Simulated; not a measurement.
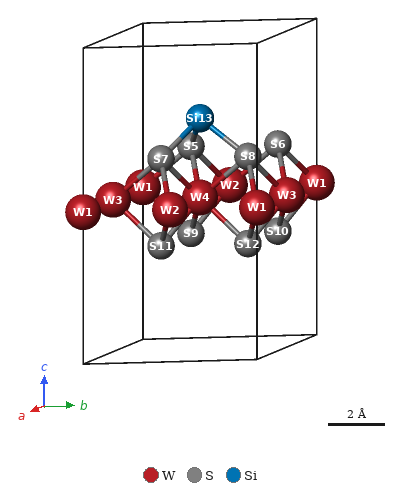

**Figure 1.** The structure as given in the input (ball-and-stick view of the cell of the calculation, with the vacuum cut short, seen slightly off an axis; atoms are numbered from 1 in the order of the input). An atom can appear more than once, as a periodic image. Near neighbours in the periodic cell (some may lie outside the picture): W has 6 S at 2.41 Å; S has 1 Si at 2.23 Å and 3 W at 2.41 Å; S has 3 W at 2.41 Å; Si has 3 S at 2.23 Å.

Geometry relaxation of W₄SiS₈ (part 1 of 3)

The run: geometry relaxation of W₄SiS₈ (slab, 13 atoms in the cell). Method and program: DFT PBE+D3(BJ), scalar-relativistic, plane waves, PAW, PAW set soft_1, spin-polarised.

The input holds or restrains some coordinates. Forces given for the steps count only the free coordinates. Figures and captions count atoms from 1; the log counts them from 0 in places.

Log:
```
Engine: dft, aarch64-unknown-linux-gnu
Pseudopotentials: kind: paw
Pseudopotential: W, paw, valence charge 14, recommended cutoff 420 eV (normal), [file]
Pseudopotential: S, paw, valence charge 6, recommended cutoff 420 eV (normal), [file]
Pseudopotential: Si, paw, valence charge 4, recommended cutoff 420 eV (normal), [file]
Functional definition: PBE
  parameter kappa = 0.804
  parameter beta = 0.06672455060314922
  exchange = pbe_x(kappa = kappa, mu = beta*pi^2/3)
  correlation = pbe_c(beta = beta)
Crystal: 13 atoms, lattice volume = 645.024 Å³
Basis set: ecut = 420 eV, 12639 PW (Γ), exchange–correlation on 90×90×250 points (8 copies of the dense FFT grid, shifted against one another)
Bands: 68, of which v1, the nominal top of the filled ones, is band 54 counted from 1 (53 counted from 0)
Symmetry: 6 space group operations
k-points: 7 of 36 (time reversal used)
Non-local potential: W, projectors of the file, l = 0: 3, l = 1: 2, l = 2: 2, l = 3: 1
Non-local potential: S, projectors of the file, l = 0: 2, l = 1: 2, l = 2: 1
Non-local potential: Si, projectors of the file, l = 0: 2, l = 1: 2, l = 2: 1
PAW form: soft (Blöchl's): semilocal exchange-correlation on the pseudo side does not see the compensation charge
PAW one-centre angular grid: W, 590 points (default); XC on 64 Gauss nodes
PAW one-centre angular grid: S, 110 points (default); XC on 64 Gauss nodes
PAW one-centre angular grid: Si, 110 points (default); XC on 64 Gauss nodes
Initial density: superposition of atomic densities (neutral atoms: chi_scale 0, normalization atom)
Starting moments: Σ|m| = 2 μB on 1 of 13 sites
Initial wavefunctions: pseudopotential atomic-orbital guess
Functional: x = pbe(κ = 0.804, μ = 0.2195149727645171), c = pbe(β = 0.06672455060314922)
SCF iter   1: F=—  HF=-49406.938675 eV  |F-HF|=—  |Δ(HF+E_count)|=         —  Δρ=1.38e-2 (↑1.38e-2 ↓1.36e-2)  dr2=6.24e0  dr2_m=1.61e-1  M=0.677 μB ∫|m|=0.748 μB  β_m=0.45  ethr=3.10e-3  p=-0.000 e·Å  D=-3.17e-7 V/Å  ΔV_dip=0.00 eV  dr2_dipole=3.76e-1  V_vac-E_F(+/−)=4.77/4.77 eV  ⟨swp⟩=10.6  Hψ=5659  notcnv=0
Mixer restart at iter 1: flushing history
efield: sawtooth ramp at fractional position 0.8135 (placed from the atoms, in the widest stretch of the axis that holds none; the zero of the levels goes with the place), width 0.0400; the density the first Hamiltonian is built on has a dipole p = -0.000 e·Å; the dipole correction subtracts the counter field D = -3.17e-7 V/Å, which shifts the + side's vacuum level by +0.00 eV against the − side's; the planar-averaged density in the ramp window peaks in size at 3.6e-7 e/Å³
preconditioner: auto → Resta (q_TF=auto, 2.026 Å⁻¹)  ε∞=3.1  [insulator: Δε(μ)=0.070 eV  Ē_g=8.803 eV  σ=0.050 eV  W_gap=0.63  n_scr=84 (ndim 8)  ℏωp=12.7 eV  f_vac=0.603  D(μ)=5.85/eV (n_scr^D=24)  ε∞_Penn≈3.1  vacuum switching on, ρ_ref=5.6e-3 e/Å³]
spin=Collinear: Resta preconditioning applied to the charge; magnetization (m = ρ↑ − ρ↓) channel mixes plain (no charge-response kernel on spin).
SCF iter   2: F=—  HF=-49406.054924 eV  |F-HF|=—  |Δ(HF+E_count)|=   8.84e-1  Δρ=9.02e-3 (↑8.55e-3 ↓9.02e-3)  dr2=2.13e0  dr2_m=5.97e-2  M=0.620 μB ∫|m|=0.663 μB  β_m=0.45  ethr=3.10e-3  p=0.180 e·Å  D=5.06e-2 V/Å  ΔV_dip=-0.94 eV  dr2_dipole=3.47e-2  V_vac-E_F(+/−)=3.96/4.91 eV  ⟨swp⟩=3.9  Hψ=1714  notcnv=0  defer=91
preconditioner: auto → LDOS  [metal: Δε(μ)=0.036 eV  Ē_g=8.656 eV  σ=0.050 eV  W_gap=0.37  n_scr=84 (ndim 8)  ℏωp=12.7 eV  f_vac=0.603  D(μ)=7.04/eV (n_scr^D=38)]
spin=Collinear: LDOS preconditioning applied to the charge; magnetization (m = ρ↑ − ρ↓) channel mixes plain (no charge-response kernel on spin).
density mixer auto → msr1: a metal under ldos (density of states about μ 0.98 of a free-electron gas's, 84 screened modes)
SCF iter   3: F=—  HF=-49405.899112 eV  |F-HF|=—  |Δ(HF+E_count)|=   1.56e-1  Δρ=4.20e-3 (↑3.93e-3 ↓4.20e-3)  dr2=3.20e-1  dr2_m=1.89e-2  M=0.409 μB ∫|m|=0.452 μB  β_m=0.57  ethr=1.97e-3  p=0.142 e·Å  D=3.98e-2 V/Å  ΔV_dip=-0.74 eV  dr2_dipole=1.85e-2  V_vac-E_F(+/−)=3.56/4.30 eV  ⟨swp⟩=2.6  Hψ=1465  notcnv=0  defer=91
SCF iter   4: F=—  HF=-49405.995856 eV  |F-HF|=—  |Δ(HF+E_count)|=   9.67e-2  Δρ=1.60e-3 (↑1.60e-3 ↓1.50e-3)  dr2=5.87e-2  dr2_m=4.53e-3  M=0.237 μB ∫|m|=0.273 μB  β_m=0.64  ethr=2.96e-4  p=0.118 e·Å  D=3.31e-2 V/Å  ΔV_dip=-0.62 eV  dr2_dipole=2.50e-3  V_vac-E_F(+/−)=3.47/4.08 eV  ⟨swp⟩=3.3  Hψ=1634  notcnv=0  defer=91
SCF iter   5: F=—  HF=-49406.015561 eV  |F-HF|=—  |Δ(HF+E_count)|=         —  Δρ=5.46e-4 (↑5.46e-4 ↓4.28e-4)  dr2=4.43e-3  dr2_m=5.43e-4  M=0.143 μB ∫|m|=0.160 μB  β_m=0.64  ethr=5.44e-5  p=0.104 e·Å  D=2.92e-2 V/Å  ΔV_dip=-0.54 eV  dr2_dipole=1.30e-6  V_vac-E_F(+/−)=3.40/3.94 eV  ⟨swp⟩=2.4  Hψ=1652  notcnv=0  defer=89
SCF iter   6: F=—  HF=-49406.016708 eV  |F-HF|=—  |Δ(HF+E_count)|=   1.15e-3  Δρ=2.68e-4 (↑2.68e-4 ↓2.17e-4)  dr2=1.40e-3  dr2_m=1.59e-4  M=0.108 μB ∫|m|=0.120 μB  β_m=0.82  ethr=4.10e-6  p=0.106 e·Å  D=2.97e-2 V/Å  ΔV_dip=-0.55 eV  dr2_dipole=9.58e-5  V_vac-E_F(+/−)=3.39/3.94 eV  ⟨swp⟩=2.4  Hψ=1507  notcnv=0  defer=89
SCF iter   7: F=—  HF=-49406.017361 eV  |F-HF|=—  |Δ(HF+E_count)|=   6.53e-4  Δρ=1.37e-4 (↑1.37e-4 ↓1.10e-4)  dr2=3.45e-4  dr2_m=4.44e-5  M=0.068 μB ∫|m|=0.074 μB  β_m=0.74  ethr=1.30e-6  p=0.104 e·Å  D=2.92e-2 V/Å  ΔV_dip=-0.55 eV  dr2_dipole=1.49e-5  V_vac-E_F(+/−)=3.39/3.94 eV  ⟨swp⟩=2.1  Hψ=1465  notcnv=0  defer=89
SCF iter   8: F=—  HF=-49406.017413 eV  |F-HF|=—  |Δ(HF+E_count)|=   5.23e-5  Δρ=7.14e-5 (↑7.14e-5 ↓5.86e-5)  dr2=3.98e-5  dr2_m=2.21e-5  M=0.046 μB ∫|m|=0.051 μB  β_m=0.87  ethr=3.19e-7  p=0.105 e·Å  D=2.95e-2 V/Å  ΔV_dip=-0.55 eV  dr2_dipole=2.38e-7  V_vac-E_F(+/−)=3.39/3.94 eV  ⟨swp⟩=2.6  Hψ=1600  notcnv=0  defer=89
SCF iter   9: F=—  HF=-49406.017471 eV  |F-HF|=—  |Δ(HF+E_count)|=   5.76e-5  Δρ=4.13e-5 (↑3.89e-5 ↓4.13e-5)  dr2=2.41e-5  dr2_m=7.25e-6  M=0.026 μB ∫|m|=0.028 μB  β_m=0.81  ethr=3.69e-8  p=0.106 e·Å  D=2.96e-2 V/Å  ΔV_dip=-0.55 eV  dr2_dipole=1.58e-8  V_vac-E_F(+/−)=3.39/3.94 eV  ⟨swp⟩=3.0  Hψ=2030  notcnv=0  defer=89
SCF iter  10: F=—  HF=-49406.017485 eV  |F-HF|=—  |Δ(HF+E_count)|=   1.37e-5  Δρ=1.87e-5 (↑1.87e-5 ↓1.81e-5)  dr2=2.04e-6  dr2_m=1.72e-6  M=0.012 μB ∫|m|=0.013 μB  β_m=0.91  ethr=2.23e-8  p=0.106 e·Å  D=2.97e-2 V/Å  ΔV_dip=-0.55 eV  dr2_dipole=8.97e-8  V_vac-E_F(+/−)=3.39/3.94 eV  ⟨swp⟩=2.1  Hψ=1694  notcnv=0  defer=89
SCF iter  11: F=—  HF=-49406.017489 eV  |F-HF|=—  |Δ(HF+E_count)|=   3.91e-6  Δρ=1.03e-5 (↑7.92e-6 ↓1.03e-5)  dr2=7.71e-7  dr2_m=4.32e-7  M=0.006 μB ∫|m|=0.006 μB  β_m=0.95  ethr=1.89e-9  p=0.106 e·Å  D=2.97e-2 V/Å  ΔV_dip=-0.55 eV  dr2_dipole=5.44e-8  V_vac-E_F(+/−)=3.39/3.94 eV  ⟨swp⟩=3.5  Hψ=2105  notcnv=0  defer=89
SCF iter  12: F=—  HF=-49406.017490 eV  |F-HF|=—  |Δ(HF+E_count)|=   1.22e-6  Δρ=3.97e-6 (↑3.97e-6 ↓3.85e-6)  dr2=3.74e-7  dr2_m=4.00e-8  M=0.002 μB ∫|m|=0.002 μB  β_m=0.80  ethr=7.14e-10  p=0.106 e·Å  D=2.97e-2 V/Å  ΔV_dip=-0.55 eV  dr2_dipole=3.92e-9  V_vac-E_F(+/−)=3.39/3.94 eV  ⟨swp⟩=2.8  Hψ=2032  notcnv=0  defer=89
SCF iter  13: F=-49406.017490 eV  HF=-49406.017490 eV  |F-HF|=4.07e-9  |Δ(HF+E_count)|=   1.10e-7  Δρ=1.19e-6 (↑9.42e-7 ↓1.19e-6)  dr2=4.51e-8  dr2_m=2.60e-9  M=0.001 μB ∫|m|=0.001 μB  ethr=3.46e-10  p=0.106 e·Å  D=2.96e-2 V/Å  ΔV_dip=-0.55 eV  dr2_dipole=9.11e-11  V_vac-E_F(+/−)=3.39/3.94 eV  ⟨swp⟩=13.6  Hψ=4688  notcnv=0
WARN: the starting moments were not kept: the SCF closed with an absolute magnetisation of 5.4e-4 μB, where they sum to 2 μB in size (1 site). That is at most 0.1 of that sum. Measured as dr2_m measures the in/out step, that magnetisation stands 1.1e-8 eV from none, at or under the dr2_threshold of 1.6e-5 eV: it is no larger than a step whose dr2_m would equal this threshold. The system may hold no moment; this SCF shows only that its start led to no more than that. To try another start: raise the starting moments (crystal.atoms[].spin, magnetization.per_species, magnetization.initial_magnetization, or on a non-collinear deck that types none of these the spinor_matrix: blocks that start its atoms; where the total moment is fixed, keep their sum and leave initial_magnetization as it is; typed ones take the place of any that the run laid by itself, positive ones on a crystal's lanthanoids without a Hubbard term where scf.initial_density.shell_occupations: [] is typed) or, if the notice of its spin-set hold's release reads "site moments contracting" or "site moments show no strong build", lengthen the hold (scf.mixing.spin_hold: { on: { confirm: 4 } }). Each may lead to a state that holds a moment. A second SCF, from the converged charge density, with the starting moments and any scf.initial_density.shell_occupations laid on it anew, would have followed, and was not run: the deck does not ask for one (magnetization.retry_lost_moments is false, the default). To let it run, set magnetization.retry_lost_moments: true and run the deck again, where that key's refused combinations let it; where memory then withholds it, that run's warning says so.
SCF 1 converged in 13 iterations: F = -49406.017490 eV  dr2 = 4.51e-8
  greatest PAW one-centre occupation: 0.999 electrons in one spin orbital (limit 2), on the W atom at site 3 (counted from 0), in its partial waves of l = 0
relax step   1: F+E_penalty+E_count = -49406.01748985 eV  Δ(F+E_penalty+E_count) = +0.000e0 eV  max|allowed force component| = 1.705e0 eV/Å  Δτ_max = 0.0000 Å  (13 SCF iters, dr2 threshold 1.56e-5 eV, accepted)
Initial density: handed on by an earlier stage of this run
Starting moments: Σ|m| = 2 μB on 1 of 13 sites; this step starts from the density that it was given
Initial wavefunctions: those handed on with the density
iter 1 solved again at ethr=7.56e-6 eV; its pass at ethr=3.10e-3 eV (dr2=8.17e-3 eV) is discarded
```

The PBE+D3(BJ) relaxation behind this (13 atoms in its input) took 1.7 min on 4 threads of Arm Neoverse V2, with a peak memory of 1.5 GiB. Launch command: `dft run input.yaml --threads 4 --pin off --max-ram 12288MiB --backend cpu --events-out ev --progress --plain --runs-dir out`. The host was shared with other jobs. The program was a development build.
